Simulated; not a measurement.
Run report: CH$_{3}$OSi, geometry relaxation

CH$_{3}$OSi, multiplicity 2, computed with B3LYP/def2-SVP, UKS.

Figures and captions count atoms from 1; the log counts them from 0 in places.

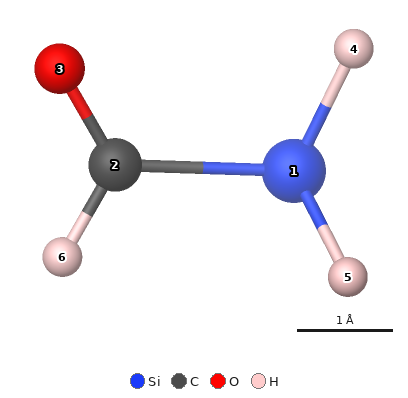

*The structure as given in the input (ball-and-stick view, seen on its broad side; atoms are numbered from 1 in the order of the input).*

Bond lengths as drawn: C–H 1.12 Å, C–O 1.20 Å, C–Si 1.93 Å and H–Si 1.48 to 1.49 Å.

Input:
```yaml
crystal:
  periodic: [false, false, false]
  atoms:
    - {symbol: Si, position_ang: [0.610800, -0.206000, -0.386500]}
    - {symbol: C, position_ang: [0.330600, -0.553700, 1.494500]}
    - {symbol: O, position_ang: [1.022800, -0.098400, 2.365800]}
    - {symbol: H, position_ang: [1.958100, 0.387600, -0.570700]}
    - {symbol: H, position_ang: [0.542000, -1.540900, -1.055900]}
    - {symbol: H, position_ang: [-0.539200, -1.202400, 1.762900]}
basis:
  gaussian:
    orbitals: def2-SVP
magnetization:
  spin_polarized: true
  initial_magnetization: 1
relax: {}
hamiltonian:
  xc: {name: B3LYP}
```

Machine: 1 thread of Arm Neoverse V1, 112 GiB of memory available, shared host.

Launch command:
```bash
dft run in.yaml --threads 1 --pin off --max-ram 3480MiB --events-out events.jsonl --progress --plain --runs-dir runs
```

Output:
```
The last accepted step is kept in runs//last_step.txt (removed where the run ends without a failure and the disk answers)
Functional definition: B3LYP
  name "B3LYP"
  parameter a0 = 0.2
  parameter ax = 0.72
  parameter ac = 0.81
  exchange = (1 - a0 - ax)*slater_x + ax*b88_x + a0*exact_x
  correlation = (1 - ac)*vwn_rpa_c + ac*lyp_c
644 factors; integrals over basis functions are off by at most 2.6e-4 eV
mean field evaluation 1: about -10997.5871 eV, gradient 3.4e1 eV
mean field evaluation 2: about -10942.1589 eV, gradient 1.0e2 eV
mean field evaluation 4: about -11003.3660 eV, gradient 1.1e1 eV
mean field evaluation 8: about -11003.8987 eV, gradient 2.1e-1 eV
mean field evaluation 16: about -11003.8992 eV, gradient 4.2e-4 eV
mean field -11003.89916925 eV, -404.3858357592 hartree, gradient 8.7e-5 eV, S^2 0.762088; 0 other end points of the search recorded, 0 dependent functions left out
the calculation of the forces begins
reference -11003.89936331 eV, -404.3858428909 hartree; 16, 15 occupied and 45, 46 virtual orbitals, 644 factors
relax step   1: F+E_penalty+E_count = -11003.89916925 eV  Δ(F+E_penalty+E_count) = +0.000e0 eV  max|allowed force component| = 4.547e-1 eV/Å  Δτ_max = 0.0000 Å  (30 SCF iters, accepted)
these checks for a lower state are left out or cut short: starts, cluster_reference, orbital_swaps, neighbouring_geometries, increment
644 factors; integrals over basis functions are off by at most 2.8e-4 eV
mean field -11003.83578160 eV, -404.3835063061 hartree, gradient 2.3e-5 eV, S^2 0.763190; 0 other end points of the search recorded, 0 dependent functions left out
the calculation of the forces begins
reference -11003.83597697 eV, -404.3835134856 hartree; 16, 15 occupied and 45, 46 virtual orbitals, 644 factors
relax step   2: F+E_penalty+E_count = -11003.83578160 eV  Δ(F+E_penalty+E_count) = +6.339e-2 eV  max|allowed force component| = 1.353e0 eV/Å  Δτ_max = 0.1029 Å  (35 SCF iters, rejected (line search))
these checks for a lower state are left out or cut short: starts, cluster_reference, orbital_swaps, neighbouring_geometries, increment
644 factors; integrals over basis functions are off by at most 2.7e-4 eV
mean field -11003.92149646 eV, -404.3866562692 hartree, gradient 6.7e-5 eV, S^2 0.762058; 0 other end points of the search recorded, 0 dependent functions left out
the calculation of the forces begins
reference -11003.92169100 eV, -404.3866634183 hartree; 16, 15 occupied and 45, 46 virtual orbitals, 644 factors
relax step   3: F+E_penalty+E_count = -11003.92149646 eV  Δ(F+E_penalty+E_count) = -2.233e-2 eV  max|allowed force component| = 3.178e-1 eV/Å  Δτ_max = 0.0502 Å  (31 SCF iters, accepted)
these checks for a lower state are left out or cut short: starts, cluster_reference, orbital_swaps, neighbouring_geometries, increment
644 factors; integrals over basis functions are off by at most 2.7e-4 eV
mean field evaluation 32: about -11003.7013 eV, gradient 5.3e0 eV
mean field -11003.94225662 eV, -404.3874191907 hartree, gradient 1.0e-5 eV, S^2 0.762227; 0 other end points of the search recorded, 0 dependent functions left out
the calculation of the forces begins
reference -11003.94245050 eV, -404.3874263159 hartree; 16, 15 occupied and 45, 46 virtual orbitals, 644 factors
relax step   4: F+E_penalty+E_count = -11003.94225662 eV  Δ(F+E_penalty+E_count) = -2.076e-2 eV  max|allowed force component| = 1.532e-1 eV/Å  Δτ_max = 0.1000 Å  (35 SCF iters, accepted)
these checks for a lower state are left out or cut short: starts, cluster_reference, orbital_swaps, neighbouring_geometries, increment
644 factors; integrals over basis functions are off by at most 2.7e-4 eV
mean field -11003.94481973 eV, -404.3875133834 hartree, gradient 1.1e-5 eV, S^2 0.761911; 0 other end points of the search recorded, 0 dependent functions left out
the calculation of the forces begins
reference -11003.94501429 eV, -404.3875205334 hartree; 16, 15 occupied and 45, 46 virtual orbitals, 644 factors
relax step   5: F+E_penalty+E_count = -11003.94481973 eV  Δ(F+E_penalty+E_count) = -2.563e-3 eV  max|allowed force component| = 2.637e-1 eV/Å  Δτ_max = 0.0363 Å  (36 SCF iters, accepted)
these checks for a lower state are left out or cut short: starts, cluster_reference, orbital_swaps, neighbouring_geometries, increment
644 factors; integrals over basis functions are off by at most 2.7e-4 eV
mean field -11003.94672201 eV, -404.3875832909 hartree, gradient 5.6e-5 eV, S^2 0.761805; 0 other end points of the search recorded, 0 dependent functions left out
the calculation of the forces begins
reference -11003.94691594 eV, -404.3875904176 hartree; 16, 15 occupied and 45, 46 virtual orbitals, 644 factors
relax step   6: F+E_penalty+E_count = -11003.94672201 eV  Δ(F+E_penalty+E_count) = -1.902e-3 eV  max|allowed force component| = 2.237e-2 eV/Å  Δτ_max = 0.0336 Å  (31 SCF iters, accepted)
these checks for a lower state are left out or cut short: starts, cluster_reference, orbital_swaps, neighbouring_geometries, increment
644 factors; integrals over basis functions are off by at most 2.7e-4 eV
mean field -11003.94674415 eV, -404.3875841045 hartree, gradient 2.3e-5 eV, S^2 0.761793; 0 other end points of the search recorded, 0 dependent functions left out
the calculation of the forces begins
reference -11003.94693846 eV, -404.3875912452 hartree; 16, 15 occupied and 45, 46 virtual orbitals, 644 factors
relax step   7: F+E_penalty+E_count = -11003.94674415 eV  Δ(F+E_penalty+E_count) = -2.214e-5 eV  max|allowed force component| = 1.142e-2 eV/Å  Δτ_max = 0.0092 Å  (29 SCF iters, accepted)
these checks for a lower state are left out or cut short: starts, cluster_reference, orbital_swaps, neighbouring_geometries, increment
644 factors; integrals over basis functions are off by at most 2.7e-4 eV
mean field -11003.94677525 eV, -404.3875852474 hartree, gradient 1.2e-5 eV, S^2 0.761783; 0 other end points of the search recorded, 0 dependent functions left out
the calculation of the forces begins
reference -11003.94696934 eV, -404.3875923800 hartree; 16, 15 occupied and 45, 46 virtual orbitals, 644 factors
relax step   8: F+E_penalty+E_count = -11003.94677525 eV  Δ(F+E_penalty+E_count) = -3.110e-5 eV  max|allowed force component| = 7.760e-3 eV/Å  Δτ_max = 0.0077 Å  (29 SCF iters, accepted)
644 factors; integrals over basis functions are off by at most 2.7e-4 eV
mean field evaluation 64: about -11003.9468 eV, gradient 1.2e-5 eV
```

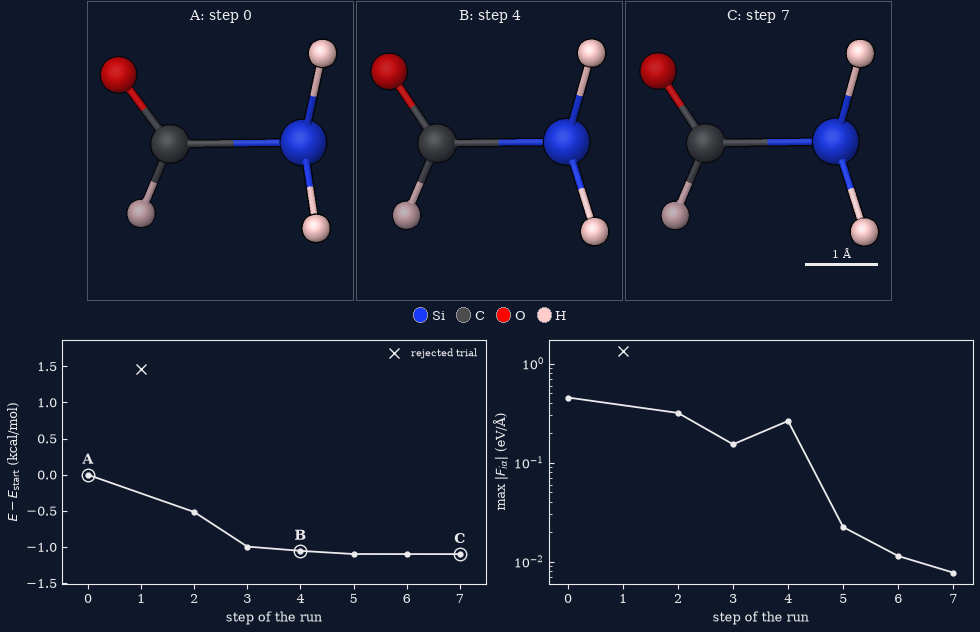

*Frames of the relaxation (ball-and-stick view, seen at a tilt) above the curves, on which the letters mark them (the first geometry is step 0 here and step 1 in the log).*

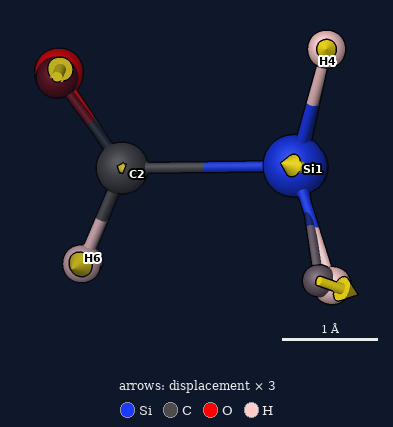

*Start (faint) and end (solid) with the displacements as yellow arrows, magnified 3 times (ball-and-stick view, seen at a tilt). The two geometries are laid on each other by the best rigid fit.*

Over 7 geometry steps the energy falls by 1.10 kcal/mol. The largest force component goes from 0.45 to 0.0078 eV/Å. The line search rejected the trial step at point 1 (counted from 0) and went back. The largest moves after the best rigid fit, 0.19 Å, are those of O3 and H5. By element the largest moves are H 0.19 Å, O 0.18 Å, Si 0.11 Å, C 0.03 Å. Among the contacts that change: Si1–C2 1.933 → 1.911 Å, C2–O3 1.202 → 1.212 Å, C2–H6 1.118 → 1.127 Å, Si1–H4 1.484 → 1.490 Å. Among the angles that change: C2–Si1–H5 105.6° → 113.0°, C2–Si1–H4 108.9° → 113.1°, H4–Si1–H5 110.1° → 113.1°. (Atoms are counted from 1 in the order of the input.)

```
mean field -11003.94677525 eV, -404.3875852474 hartree, gradient 1.2e-5 eV, S^2 0.761783; 1 other end points of the search recorded, 0 dependent functions left out
the calculation of the forces begins
reference -11003.94696934 eV, -404.3875923800 hartree; 16, 15 occupied and 45, 46 virtual orbitals, 644 factors
Total energy: -11003.94696934 eV, -404.3875923800 hartree
Atom 0 at     0.686244    -0.265275    -0.332042 Å, force     0.001982    -0.004084    -0.000627 eV/Å
Atom 1 at     0.340982    -0.556146     1.524978 Å, force    -0.007760     0.002866    -0.001784 eV/Å
Atom 2 at     0.917610     0.047613     2.403521 Å, force     0.004043    -0.000618     0.004938 eV/Å
Atom 3 at     2.023064     0.339943    -0.589976 Å, force    -0.000460     0.001431    -0.001579 eV/Å
Atom 4 at     0.416784    -1.471502    -1.171291 Å, force    -0.000090     0.000743     0.001051 eV/Å
Atom 5 at    -0.459584    -1.308435     1.774910 Å, force     0.002285    -0.000339    -0.002000 eV/Å
Dipole moment:    -0.175602    -0.176986    -0.368128 e Å
```

Trajectory as extended XYZ (Å, eV, eV/Å), 8 frames, from step=1 to step=8:
```
6
Properties=species:S:1:pos:R:3:forces:R:3 step=1 energy=-11003.89917
Si    0.6108   -0.2060   -0.3865    0.0811  -0.2817   0.3039
C     0.3306   -0.5537    1.4945   -0.3942   0.0834  -0.3232
O     1.0228   -0.0984    2.3658    0.4547   0.2857   0.3427
H     1.9581    0.3876   -0.5707    0.1455   0.1562  -0.1021
H     0.5420   -1.5409   -1.0559   -0.0974   0.0058  -0.1925
H    -0.5392   -1.2024    1.7629   -0.1896  -0.2494  -0.0289
6
Properties=species:S:1:pos:R:3:forces:R:3 step=2 energy=-11003.83578 accepted=F
Si    0.6452   -0.2320   -0.3682   -0.1694   0.2077   0.1027
C     0.2700   -0.4737    1.5172    0.7425  -1.3534  -0.0699
O     1.0168   -0.0801    2.3854   -0.3387   0.4965  -0.0901
H     1.9900    0.3782   -0.5876   -0.0176  -0.0176   0.0417
H     0.5027   -1.5324   -1.1073   -0.0518   0.0922   0.1252
H    -0.4996   -1.2738    1.7706   -0.1650   0.5746  -0.1097
6
Properties=species:S:1:pos:R:3:forces:R:3 step=3 energy=-11003.92150
Si    0.6351   -0.2272   -0.3729   -0.0156  -0.1019   0.2093
C     0.3155   -0.5333    1.5091   -0.0061  -0.3178  -0.2824
O     1.0083   -0.0729    2.3813    0.1781   0.3156   0.1982
H     1.9756    0.3861   -0.5815    0.0556   0.0518  -0.0383
H     0.5140   -1.5338   -1.0970   -0.0544   0.0623  -0.0430
H    -0.5234   -1.2326    1.7711   -0.1575  -0.0100  -0.0439
6
Properties=species:S:1:pos:R:3:forces:R:3 step=4 energy=-11003.94226
Si    0.6647   -0.2433   -0.3507   -0.0024  -0.1473   0.1066
C     0.3306   -0.5511    1.5188    0.1532   0.0835   0.0651
O     0.9523    0.0084    2.3975   -0.1113  -0.0496  -0.1438
H     2.0109    0.3559   -0.5861   -0.0213   0.0045  -0.0073
H     0.4505   -1.4984   -1.1449   -0.0049   0.1000   0.0110
H    -0.4840   -1.2853    1.7755   -0.0134   0.0090  -0.0316
6
Properties=species:S:1:pos:R:3:forces:R:3 step=5 energy=-11003.94482
Si    0.6809   -0.2682   -0.3299    0.0219   0.0421  -0.1227
C     0.3341   -0.5527    1.5219   -0.0974  -0.2286  -0.1490
O     0.9397    0.0252    2.3931    0.1360   0.1944   0.2637
H     2.0109    0.3546   -0.5882   -0.0161  -0.0098   0.0165
H     0.4371   -1.4821   -1.1649   -0.0171  -0.0089  -0.0008
H    -0.4776   -1.2907    1.7780   -0.0272   0.0108  -0.0077
6
Properties=species:S:1:pos:R:3:forces:R:3 step=6 energy=-11003.94672
Si    0.6845   -0.2646   -0.3328    0.0090  -0.0069   0.0009
C     0.3406   -0.5566    1.5243    0.0023   0.0224   0.0062
O     0.9177    0.0493    2.4012    0.0009  -0.0077   0.0000
H     2.0235    0.3380   -0.5863   -0.0032   0.0033  -0.0051
H     0.4168   -1.4706   -1.1730   -0.0015  -0.0003  -0.0001
H    -0.4580   -1.3093    1.7768   -0.0075  -0.0107  -0.0019
6
Properties=species:S:1:pos:R:3:forces:R:3 step=7 energy=-11003.94674
Si    0.6868   -0.2677   -0.3317   -0.0071   0.0036  -0.0032
C     0.3397   -0.5563    1.5253    0.0045  -0.0114  -0.0056
O     0.9224    0.0428    2.4031    0.0020   0.0095   0.0089
H     2.0199    0.3447   -0.5913    0.0019  -0.0021   0.0029
H     0.4213   -1.4739   -1.1720   -0.0013  -0.0008   0.0034
H    -0.4651   -1.3034    1.7767    0.0000   0.0013  -0.0064
6
Properties=species:S:1:pos:R:3:forces:R:3 step=8 energy=-11003.94678
Si    0.6862   -0.2653   -0.3320    0.0020  -0.0041  -0.0006
C     0.3410   -0.5561    1.5250   -0.0078   0.0029  -0.0018
O     0.9176    0.0476    2.4035    0.0040  -0.0006   0.0049
H     2.0231    0.3399   -0.5900   -0.0005   0.0014  -0.0016
H     0.4168   -1.4715   -1.1713   -0.0001   0.0007   0.0011
H    -0.4596   -1.3084    1.7749    0.0023  -0.0003  -0.0020
```

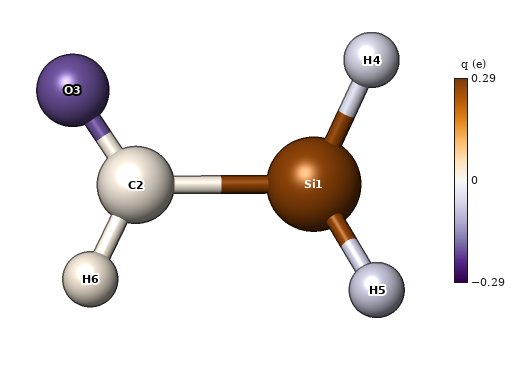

*Mulliken charges, as the colour of each atom (ball-and-stick view, seen on its broad side; atoms are numbered from 1 in the order of the input).*

By element: Si +0.27, C +0.02, O −0.20 and H −0.07 to +0.02 e.

Summary:

| quantity | value |
| --- | --- |
| outcome | converged |
| total energy | −404.387592 hartree |
| basis functions | 61 |
| largest force | 0.008 eV/Å |
| ⟨S²⟩ | 0.762 |
| SCF solution under orbital rotations | stable |
| dipole moment | 2.14 D |
| wall time | 26 s |
| peak memory | 0.14 GiB |
